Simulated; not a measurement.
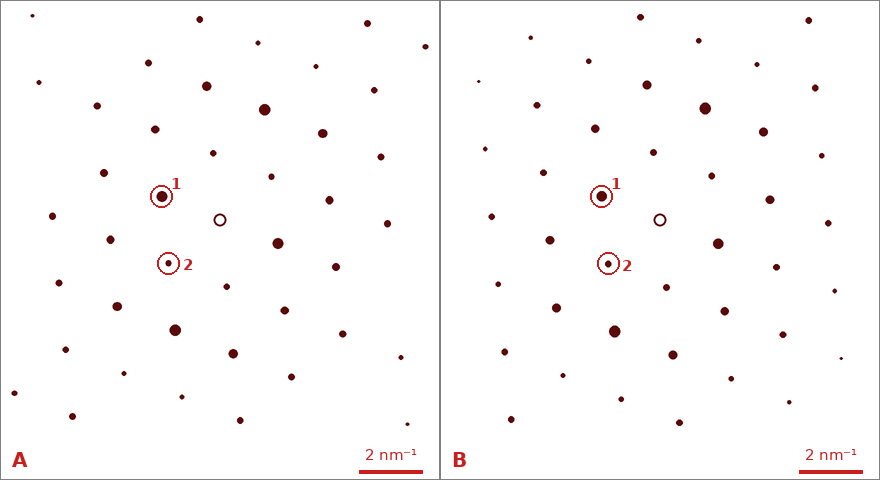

Kinematic electron diffraction patterns (200 kV, B = 0.5 Å², same scale) along [101] of the run's own cell, for the start and the end of one relaxation of LiAgAs with DFT PBE, scalar-relativistic, plane waves, PAW. k mesh 10×10×10. The start is a generated model structure, and the relaxation ends in the nearest stationary point of its symmetry, not necessarily the ground state. Spot 1 is -1 -1 1 and spot 2 is 0 -1 0 in both.

Start structure:

```yaml
crystal:
  lattice:
    - [-2.61969, 2.61969, 4.96740]
    - [2.61969, -2.61969, 4.96740]
    - [2.61969, 2.61969, -4.96740]
  atoms:
    - { symbol: Li, position: [0.00000, 0.50000, 0.50000] }
    - { symbol: Li, position: [0.50000, 0.00000, 0.50000] }
    - { symbol: Ag, position: [0.18988, 0.18988, 0.00000] }
    - { symbol: Ag, position: [0.81012, 0.81012, 0.00000] }
    - { symbol: As, position: [0.25000, 0.75000, 0.50000] }
    - { symbol: As, position: [0.75000, 0.25000, 0.50000] }
```

> Which pattern belongs to the start structure, and which to the relaxed one?

A is the start: its cell gives d(1) = 4.967 Å, d(2) = 4.634 Å and an angle of 62.2°. B is the relaxed structure, with d(1) = 4.952 Å (-0.3 %), d(2) = 4.584 Å (-1.1 %) and 62.4°.

> Name reflections whose intensity changes strongly on relaxation.

3 1 -3 goes from 12 to 4.4 % of the strongest spot; 2 2 -2 goes from 24 to 10 % of the strongest spot.

> Summarise the relaxation behind the change.

The volume changed by -2.9 % to 22.07 Å³ an atom; with the mean shift removed, the atoms moved by up to 0.14 Å relative to the cell; the space group stayed I4/mmm (No. 139); the free energy fell by 1 meV an atom. Relaxed cell: a = 6.155 Å, b = 6.155 Å, c = 6.155 Å, α = 130.32°, β = 130.32°, γ = 72.89°.

Cost: the PBE cell relaxation behind this (6 atoms in its input) took 2.6 min (wall time) on one thread of Arm Neoverse V2, with a peak memory of 0.74 GiB. The command was `dft run input.yaml --threads 1 --pin off --max-ram 2560MiB --backend cpu --events-out ev --progress --plain --runs-dir out`. The host was shared with other jobs. The program was a development build.
